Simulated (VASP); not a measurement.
# SnSe2: band edges, masses and strain

Wanted: where the band edges of SnSe2 lie, how heavy the carriers are and how strain moves the gap. The cell is generated by rule, not measured, and may not be a known phase.

Method: PBE; plane waves and PAW (Sn_d, Se), in the first sound run; inputs show where later runs differ, in VASP 6.6.1.

The structure was built from a prototype and need not be the compound's stable phase.

## (1) Set-up

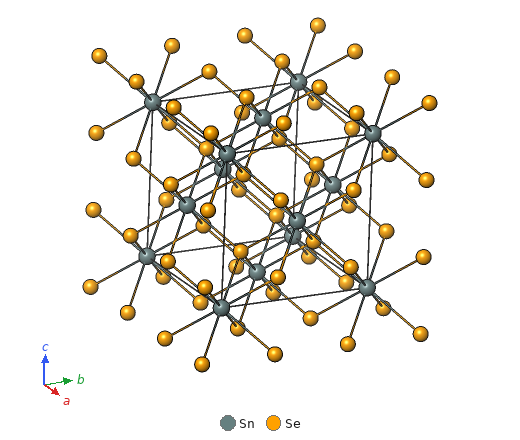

The starting structure, seen slightly off an axis (tin teal, selenium orange). This picture shows the conventional cell, with its axes. Some periodic images of atoms are drawn too.

Structure file:

```xyz
3
Lattice="0.0000 3.5186 3.5186 3.5186 0.0000 3.5186 3.5186 3.5186 0.0000" Properties=species:S:1:pos:R:3 pbc="T T T"
Sn    0.0000    0.0000    0.0000
Se    1.7593    1.7593    1.7593
Se    5.2779    5.2779    5.2779
```

## (2) Relaxation of the atoms

The cell is kept as given; the atoms are relaxed first, so that no residual force shifts the band edges.

The input, INCAR:

```
SYSTEM = SnSe2
PREC = Accurate
ENCUT = 400
EDIFF = 1E-06
NELM = 100
ISMEAR = 0
SIGMA = 0.02
LREAL = .FALSE.
ALGO = Normal
GGA = PE
NBANDS = 19
LORBIT = 11
LWAVE = .FALSE.
LCHARG = .FALSE.
KPAR = 4
IBRION = 2
NSW = 40
ISIF = 2
EDIFFG = -0.005
```

The input, POSCAR:

```
SnSe2
1.0
    0.0000000000      3.5186000000      3.5186000000
    3.5186000000      0.0000000000      3.5186000000
    3.5186000000      3.5186000000      0.0000000000
Sn Se
1 2
Direct
    0.0000000000      0.0000000000      0.0000000000
    0.2500000000      0.2500000000      0.2500000000
    0.7500000000      0.7500000000      0.7500000000
```

The input, KPOINTS:

```
Automatic mesh
0
Gamma
8 8 8
0 0 0
```

PAW data sets: Sn_d and Se (PBE family, release 64).

Run with:

```
$ mpirun -np 4 vasp_std
```

The program printed:

```text
[banner, memory and clock lines left out]
running    4 mpi-ranks, on    1 nodes
 distrk:  each k-point on    1 cores,    4 groups
 distr:  one band on    1 cores,    1 groups

 POSCAR found type information on POSCAR SnSe
 POSCAR found :  2 types and       3 ions
 LDA part: xc-table for (Slater+PW92), standard interpolation
 POSCAR, INCAR and KPOINTS ok, starting setup
 FFT: planning ... GRIDC
 FFT: planning ... GRID_SOFT
 FFT: planning ... GRID
 WAVECAR not read
 entering main loop
       N       E                     dE             d eps       ncg     rms          rms(c)
DAV:   1     0.175739350008E+03    0.17574E+03   -0.10551E+04  1128   0.127E+03
DAV:   2     0.843337570837E+01   -0.16731E+03   -0.16226E+03  1227   0.323E+02
DAV:   3    -0.100273998772E+02   -0.18461E+02   -0.18088E+02  1349   0.104E+02
DAV:   4    -0.106751579309E+02   -0.64776E+00   -0.64539E+00  1233   0.203E+01
DAV:   5    -0.106924326554E+02   -0.17275E-01   -0.17269E-01  1504   0.345E+00    0.334E+00
DAV:   6    -0.105198099095E+02    0.17262E+00   -0.50886E-01  1378   0.534E+00    0.196E+00
DAV:   7    -0.105234727462E+02   -0.36628E-02   -0.45888E-02  1229   0.118E+00    0.957E-01
DAV:   8    -0.105251177801E+02   -0.16450E-02   -0.51376E-03  1207   0.759E-01    0.862E-02
DAV:   9    -0.105253096123E+02   -0.19183E-03   -0.61874E-04  1373   0.232E-01    0.510E-02
DAV:  10    -0.105254781663E+02   -0.16855E-03   -0.23957E-04  1192   0.103E-01    0.938E-03
DAV:  11    -0.105254920167E+02   -0.13850E-04   -0.29593E-05  1280   0.539E-02    0.430E-03
DAV:  12    -0.105254952674E+02   -0.32507E-05   -0.60956E-06  1192   0.125E-02    0.199E-03
DAV:  13    -0.105254956349E+02   -0.36744E-06   -0.74850E-07   995   0.580E-03
   1 F= -.10525496E+02 E0= -.10524775E+02  d E =-.105255E+02
 curvature:   0.00 expect dE= 0.000E+00 dE for cont linesearch  0.000E+00
 trial: gam= 0.00000 g(F)=  0.323E-45 g(S)=  0.000E+00 ort = 0.000E+00 (trialstep = 0.100E+01)
 search vector abs. value=  0.100E-09
 reached required accuracy - stopping structural energy minimisation
```

The job ended after 4.8 s (4 MPI ranks of Intel Xeon 6975P-C (Granite Rapids), shared host; peak memory 0.73 GiB).

The logs omit lines about the potential files and the build; timing stands in the text.

Parts of OUTCAR (step 2):

```text
ion  position               nearest neighbor table
   1  0.000  0.000  0.000-   3 3.05   3 3.05   3 3.05   2 3.05   3 3.05   2 3.05   2 3.05   2 3.05

  LATTYP: Found a face centered cubic cell.
 ALAT       =     7.0372000000

 Subroutine GETGRP returns: Found 48 space group operations
 (whereof 48 operations were pure point group operations)

The static configuration has the point symmetry O_h .

 Found     29 irreducible k-points:

   k-points           NKPTS =     29   k-points in BZ     NKDIM =     29   number of bands    NBANDS=     19

   dimension x,y,z NGX =    32 NGY =   32 NGZ =   32
   dimension x,y,z NGXF=    64 NGYF=   64 NGZF=   64

   ENCUT  =  400.0 eV  29.40 Ry    5.42 a.u.   8.11  8.11  8.11*2*pi/ulx,y,z

   NELECT =      26.0000    total number of electrons

 k-points in reciprocal lattice and weights: Automatic mesh
   0.00000000  0.00000000  0.00000000       0.002
   0.12500000  0.00000000  0.00000000       0.016
   0.25000000  0.00000000  0.00000000       0.016
   0.37500000  0.00000000  0.00000000       0.016
   0.50000000  0.00000000  0.00000000       0.008
   0.12500000  0.12500000  0.00000000       0.012
   0.25000000  0.12500000  0.00000000       0.047
   0.37500000  0.12500000  0.00000000       0.047
   0.50000000  0.12500000  0.00000000       0.047
[...]
-0.37500000  0.50000000  0.12500000       0.023
  -0.25000000  0.50000000  0.25000000       0.012

 average (electrostatic) potential at core
       1-103.3864       2 -54.6428       3 -54.6428

 E-fermi :   3.4503

 k-point     1 :       0.0000    0.0000    0.0000
  band No.  band energies     occupation
    ...
     10       1.0165      2.00000
     11       1.0165      2.00000
     12       2.2723      2.00000
     13       2.2723      2.00000
     14       2.2723      2.00000
     15       5.6439      0.00000
     16       5.6439      0.00000
     17       5.6439      0.00000
     18       9.6752      0.00000
     19       9.6752      0.00000

 k-point     2 :       0.1250    0.0000    0.0000
  band No.  band energies     occupation
    ...
     10       0.9614      2.00000
     11       0.9614      2.00000
     12       2.2105      2.00000
     13       2.2105      2.00000
     14       2.9661      2.00000
     15       5.7353      0.00000
     16       5.8146      0.00000
     17       5.8146      0.00000
     18      10.0062      0.00000
     19      10.0062      0.00000

 k-point     3 :       0.2500    0.0000    0.0000
  band No.  band energies     occupation
    ...
      9       0.8308      2.00000
     10       0.8551      2.00000
     11       0.8551      2.00000
     12       2.0319      2.00000
     13       2.0319      2.00000
     14       3.7865      0.00000
     15       6.3277      0.00000
     16       6.3277      0.00000
     17       6.4390      0.00000
     18      10.8272      0.00000
    ...

  Total       -1.3317991     -1.3317991     -1.3317991      0.0000000     -0.0000000      0.0000000
  in kB      -24.4911739    -24.4911739    -24.4911739      0.0000000     -0.0000000      0.0000000
  external PRESSURE =     -24.4911739 kB  Pullay stress =       0.0000000 kB

  energy-cutoff  :      400.00
  volume of cell :       87.12
      direct lattice vectors                 reciprocal lattice vectors
     0.000000000  3.518600000  3.518600000    -0.142101972  0.142101972  0.142101972
     3.518600000  0.000000000  3.518600000     0.142101972 -0.142101972  0.142101972
     3.518600000  3.518600000  0.000000000     0.142101972  0.142101972 -0.142101972

 POSITION                                       TOTAL-FORCE (eV/Angst)
 -----------------------------------------------------------------------------------
      0.00000      0.00000      0.00000         0.000000     -0.000000     -0.000000
      1.75930      1.75930      1.75930        -0.000000     -0.000000     -0.000000
      5.27790      5.27790      5.27790         0.000000      0.000000      0.000000
 -----------------------------------------------------------------------------------
    total drift:                                0.000000     -0.000000      0.000000

  FREE ENERGIE OF THE ION-ELECTRON SYSTEM (eV)
  ---------------------------------------------------
  free  energy   TOTEN  =       -10.5254956349 eV

  energy  without entropy=      -10.5240535364  energy(sigma->0) =      -10.52477459

 reached required accuracy - stopping structural energy minimisation

 total charge
# of ion       s       p       d       tot
------------------------------------------
    1        1.307   0.679  10.003  11.988
    2        1.501   2.176   0.020   3.697
    3        1.501   2.176   0.020   3.697
--------------------------------------------------
tot          4.308   5.032  10.042  19.382

[... 3 further parts left out ...]
```

CONTCAR:

```
SnSe2
   1.00000000000000
     0.0000000000000000    3.5186000000000002    3.5186000000000002
     3.5186000000000002    0.0000000000000000    3.5186000000000002
     3.5186000000000002    3.5186000000000002    0.0000000000000000
  Sn              Se
     1     2
Direct
     0.0000000000000000    0.0000000000000000    0.0000000000000000
     0.2500000000000000    0.2500000000000000    0.2500000000000000
     0.7500000000000000    0.7500000000000000    0.7500000000000000
```

The run keeps the 48 symmetry operations of its start, so it cannot find a distortion of lower symmetry.

The forces vanish from the start, and no atom moves.

This step gave:

```
SCF cycles              : 13
electrons               : 26
bands                   : 19
irreducible k-points    : 29
symmetry operations     : 48
free energy (TOTEN)     : -10.53 eV
energy at zero smearing : -10.52 eV
Fermi energy            : 3.450 eV
pressure                : -2.449 GPa
metallic                : yes
```

## (3) Bands on a dense mesh

A dense even mesh and a path are solved together, since either alone can miss a band edge.

INCAR: that of step 2 with these lines changed.

```diff
@@ -10,3 +10,3 @@
 GGA = PE
-NBANDS = 19
+NBANDS = 26
 LORBIT = 11
@@ -15,5 +15,2 @@
 KPAR = 4
-IBRION = 2
-NSW = 40
 ISIF = 2
-EDIFFG = -0.005
```

POSCAR is that of step 2.

The input, KPOINTS:

```
Automatic mesh
0
Gamma
10 10 10
0 0 0
```

The input, KPOINTS_OPT:

```
Line mode
24
Line-mode
Reciprocal
  0.00000000   0.00000000   0.00000000 GAMMA
  0.50000000   0.00000000   0.50000000 X

  0.50000000   0.00000000   0.50000000 X
  0.50000000   0.25000000   0.75000000 W

  0.50000000   0.25000000   0.75000000 W
  0.37500000   0.37500000   0.75000000 K

  0.37500000   0.37500000   0.75000000 K
  0.00000000   0.00000000   0.00000000 GAMMA

  0.00000000   0.00000000   0.00000000 GAMMA
  0.50000000   0.50000000   0.50000000 L

  0.50000000   0.50000000   0.50000000 L
  0.62500000   0.25000000   0.62500000 U

  0.62500000   0.25000000   0.62500000 U
  0.50000000   0.25000000   0.75000000 W

  0.50000000   0.25000000   0.75000000 W
  0.50000000   0.50000000   0.50000000 L

  0.50000000   0.50000000   0.50000000 L
  0.37500000   0.37500000   0.75000000 K

  0.62500000   0.25000000   0.62500000 U
  0.50000000   0.00000000   0.50000000 X
```

Run with:

```
$ mpirun -np 4 vasp_std
```

The program printed:

```text
[... set-up lines as in an earlier step ...]
 entering main loop
       N       E                     dE             d eps       ncg     rms          rms(c)
DAV:   1     0.180594815180E+03    0.18059E+03   -0.99498E+03  2538   0.908E+02
DAV:   2     0.111141161894E+02   -0.16948E+03   -0.15963E+03  2628   0.283E+02
DAV:   3    -0.999953189860E+01   -0.21114E+02   -0.20759E+02  3034   0.859E+01
DAV:   4    -0.106767842116E+02   -0.67725E+00   -0.67543E+00  2856   0.166E+01
DAV:   5    -0.106930611242E+02   -0.16277E-01   -0.16275E-01  3454   0.261E+00    0.331E+00
DAV:   6    -0.105255374101E+02    0.16752E+00   -0.40087E-01  3282   0.378E+00    0.196E+00
DAV:   7    -0.105261849818E+02   -0.64757E-03   -0.54723E-02  3010   0.935E-01    0.919E-01
DAV:   8    -0.105277350874E+02   -0.15501E-02   -0.46816E-03  2678   0.520E-01    0.796E-02
DAV:   9    -0.105279541323E+02   -0.21904E-03   -0.34787E-04  2854   0.138E-01    0.510E-02
DAV:  10    -0.105281365122E+02   -0.18238E-03   -0.22348E-04  2600   0.720E-02    0.781E-03
DAV:  11    -0.105281453297E+02   -0.88174E-05   -0.18645E-05  2838   0.381E-02    0.387E-03
DAV:  12    -0.105281493972E+02   -0.40675E-05   -0.59194E-06  2602   0.927E-03    0.247E-03
DAV:  13    -0.105281497975E+02   -0.40029E-06   -0.67525E-07  2284   0.372E-03
   1 F= -.10528150E+02 E0= -.10527862E+02  d E =-.574610E-03
 Start KPOINTS_OPT (optional k-point list driver)
k-point batch [1-47\240]
       N       E                     dE             ncg
DAV:   1    -0.420865561433E+03   -0.24446E+05     2562
DAV:   2    -0.846247571065E+04   -0.80416E+04     2638
DAV:   3    -0.946718739937E+04   -0.10047E+04     3026
DAV:   4    -0.950009646719E+04   -0.32909E+02     2796
DAV:   5    -0.950088694928E+04   -0.79048E+00     3318
DAV:   6    -0.950090924559E+04   -0.22296E-01     3002
DAV:   7    -0.950091027503E+04   -0.10294E-02     3594
DAV:   8    -0.950091027998E+04   -0.49501E-05     2364
DAV:   9    -0.950091028021E+04   -0.23372E-06     1884
[...]
k-point batch [236-240\240]
       N       E                     dE             ncg
DAV:   1     0.266703150685E+05   -0.35230E+04      276
DAV:   2     0.258613756703E+05   -0.80894E+03      284
DAV:   3     0.257605122234E+05   -0.10086E+03      326
DAV:   4     0.257571514923E+05   -0.33607E+01      286
DAV:   5     0.257570700525E+05   -0.81440E-01      326
DAV:   6     0.257570670642E+05   -0.29883E-02      298
DAV:   7     0.257570670019E+05   -0.62263E-04      358
DAV:   8     0.257570670013E+05   -0.61458E-06      244
```

The job ended after 21 s (4 MPI ranks; peak memory 0.97 GiB; 82 s of CPU time).

From OUTCAR (step 3):

```text
The static configuration has the point symmetry O_h .

 Found     47 irreducible k-points:

   k-points           NKPTS =     47   k-points in BZ     NKDIM =     47   number of bands    NBANDS=     26

   NELECT =      26.0000    total number of electrons

 E-fermi :   3.4994

 k-point     1 :       0.0000    0.0000    0.0000
  band No.  band energies     occupation
    ...
     10       1.0320      2.00000
     11       1.0320      2.00000
     12       2.2797      2.00000
     13       2.2797      2.00000
     14       2.2797      2.00000
     15       5.6441      0.00000
     16       5.6441      0.00000
     17       5.6441      0.00000
     18       9.6799      0.00000
     19       9.6799      0.00000
    ...

 k-point     2 :       0.1000    0.0000    0.0000
  band No.  band energies     occupation
    ...
     10       0.9943      2.00000
     11       0.9943      2.00000
     12       2.2417      2.00000
     13       2.2417      2.00000
     14       2.7761      2.00000
     15       5.6902      0.00000
     16       5.7520      0.00000
     17       5.7520      0.00000
     18       9.8955      0.00000
     19       9.8955      0.00000
    ...

  Total       -1.4471254     -1.4471254     -1.4471254      0.0000000     -0.0000000     -0.0000000
  in kB      -26.6119728    -26.6119728    -26.6119728      0.0000000     -0.0000000     -0.0000000
  external PRESSURE =     -26.6119728 kB  Pullay stress =       0.0000000 kB

 POSITION                                       TOTAL-FORCE (eV/Angst)
 -----------------------------------------------------------------------------------
      0.00000      0.00000      0.00000         0.000000     -0.000000      0.000000
      1.75930      1.75930      1.75930        -0.000000     -0.000000     -0.000000
      5.27790      5.27790      5.27790         0.000000      0.000000      0.000000
 -----------------------------------------------------------------------------------
    total drift:                                0.000000     -0.000000      0.000000

  FREE ENERGIE OF THE ION-ELECTRON SYSTEM (eV)
  ---------------------------------------------------
  free  energy   TOTEN  =       -10.5281497975 eV

  energy  without entropy=      -10.5275751872  energy(sigma->0) =      -10.52786249

 total charge
# of ion       s       p       d       tot
------------------------------------------
    1        1.291   0.683  10.004  11.977
    2        1.500   2.181   0.020   3.701
    3        1.500   2.181   0.020   3.701
--------------------------------------------------
tot          4.291   5.044  10.043  19.379

[... 6 parts as in an earlier step ...]

[... 6 further parts left out ...]
```

This step gave:

* bands: 26
* irreducible k-points: 47
* energy at zero smearing: -10.53 eV
* Fermi energy: 3.499 eV
* pressure: -2.661 GPa

The electronic bands at the labelled points (eV, zero at the Fermi level; # counts the bands kept):

```tsv
point	#3	#4	#5	#6	#7	#8	#9	#10
Γ	-2.47	-2.47	-1.22	-1.22	-1.22	2.14	2.14	2.14
X	-4.04	-1.08	0.18	0.18	0.62	2.39	5.06	5.06
W	-2.46	-2.46	-0.32	0.36	0.42	3.59	4.21	4.21
K	-3.74	-1.13	-0.39	-0.39	0.47	3.90	4.11	4.43
Γ	-2.47	-2.47	-1.22	-1.22	-1.22	2.14	2.14	2.14
L	-2.73	-2.59	-1.74	-1.74	0.83	3.92	3.92	5.03
U	-3.74	-1.13	-0.39	-0.39	0.47	3.90	4.11	4.43
W	-2.46	-2.46	-0.32	0.36	0.42	3.59	4.21	4.21
L	-2.73	-2.59	-1.74	-1.74	0.83	3.92	3.92	5.03
K	-3.74	-1.13	-0.39	-0.39	0.47	3.90	4.11	4.43
jump to U	-3.74	-1.13	-0.39	-0.39	0.47	3.90	4.11	4.43
X	-4.04	-1.08	0.18	0.18	0.62	2.39	5.06	5.06
```

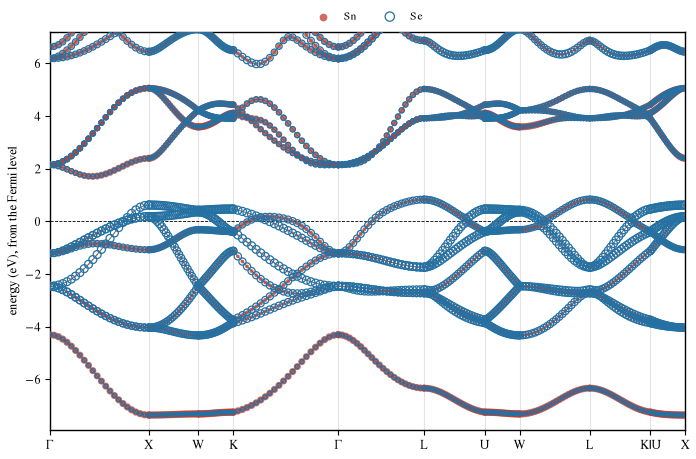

Electronic bands along the path; dots are coloured as in the legend, and their area grows with the weight.

Of the bands kept, 3 cross the Fermi level on this path.

(Part 1 of 2 ends here.)

[Lines on the potential files, build, host, timing and source positions are cut from VASP's logs without a mark.]

[Logs are printed without paths, hosts, clocks, repeated set-up lines and the standing remarks that a program may print on its own settings, such as how far it seeks lower states.]

[Hosts, paths, dates, database ids (printed as entryN), source tags and the programs' standing remarks are cut or masked in the printed files.]

[In band tables of VASP the shares of atoms and orbitals are scaled to a sum of 1 inside the atoms' spheres.]
